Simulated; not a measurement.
# Band structures of P and As

P and As in single layers of one structure, both computed with PBE. They differ in one element alone, P and As, which stand in one column of the periodic table. Each panel has its zero at its own valence-band top.

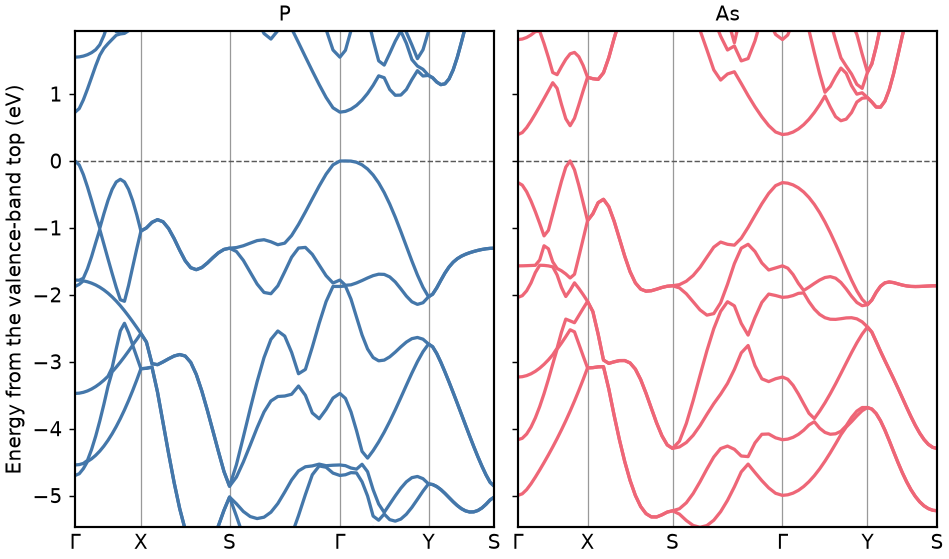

```
compound  a (Å)  gap on the path (eV)           kind                                     valence top  conduction bottom
       P   4.44                  0.73  nearly direct   between Γ and Y (about 6 % of the way from Γ)                  Γ
      As   4.52                  0.39       indirect  between X and Γ (about 25 % of the way from X)                  Γ
```

From P to As the gap falls, from 0.73 to 0.39 eV. P is nearly direct and As is indirect. Spin–orbit coupling is left out, which matters most for the heaviest of them.

Run times and hardware (SCF, bands and DOS, PBE-D3(BJ), 4 atoms, cutoff 420 eV), on shared hosts:

| formula | k-mesh | hardware | wall time |
| --- | --- | --- | --- |
| P | 10×14×1 | 2 threads of Arm Neoverse V2 | 17 s |
| As | 10×12×1 | 2 threads of AMD EPYC 7R43 (Zen 3) | 1.9 min |
